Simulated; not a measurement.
# What passes: linear Pd chain; S set into the chain

The transmission of a linear Pd chain; S set into the chain, at zero bias (LDA). The grey steps count the channels that the perfect lead has open at each energy, the most that could pass. Both spins are treated alike.

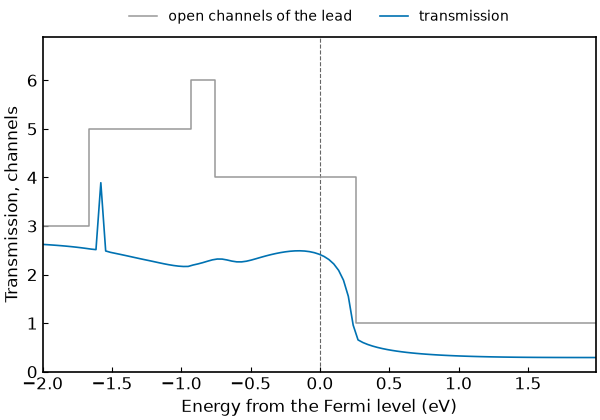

At the Fermi level the lead offers four channels for each spin, of which 2.42 get through. That makes a conductance of 2.42 G₀ (G₀ = 2e²/h). The leads are straight, evenly spaced chains, which a free chain of such atoms needn't be.

Values given without a source come from calculations.

Cost of the run (SCF, transmission and DOS, LDA, Pd12S, 13 atoms, k-mesh 1×1×5, cutoff 420 eV): 54 s of wall time on 4 threads of Intel Xeon at 2.80GHz (Skylake/Cascade Lake), shared host.
